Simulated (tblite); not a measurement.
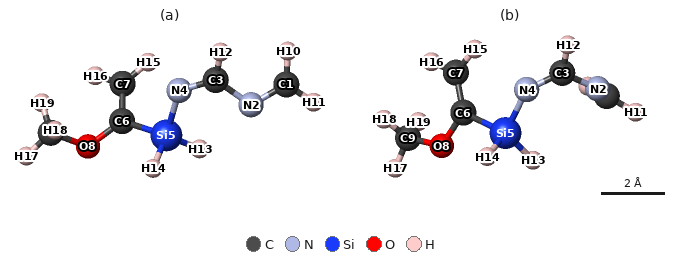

The structure of C5H10N2OSi before (left) and after (right) a relaxation, at one scale.

Style: ball-and-stick. Shown at a tilt.

Computed with GFN2-xTB geometry optimisation, gas phase (tblite 0.8.0). 

Question: Describe what moved and what it gained.

Answer: The largest move after the best rigid fit is that of H10, 2.72 Å. Largest moves by element: H 2.72 Å, C 1.31 Å, Si 0.89 Å, N 0.72 Å, O 0.68 Å. Some distances before and after: N2–C3 1.423 → 1.355 Å, N4–Si5 1.773 → 1.716 Å, C1–N2 1.304 → 1.250 Å, Si5–C6 1.841 → 1.894 Å. Among the angles between lasting bonds that change: C1–N2–C3 114.8° → 130.3°, Si5–C6–O8 123.6° → 108.3°, C7–C6–O8 117.5° → 125.8°. Among other motions, groups turn about N2–C3 by about 95°, C6–O8 by about 70°, Si5–C6 by about 40°. Over 263 geometry steps the energy falls by 91.2 kJ/mol. Cost: 1.8 s on 1 thread of Arm Neoverse V2, with other jobs on the host.
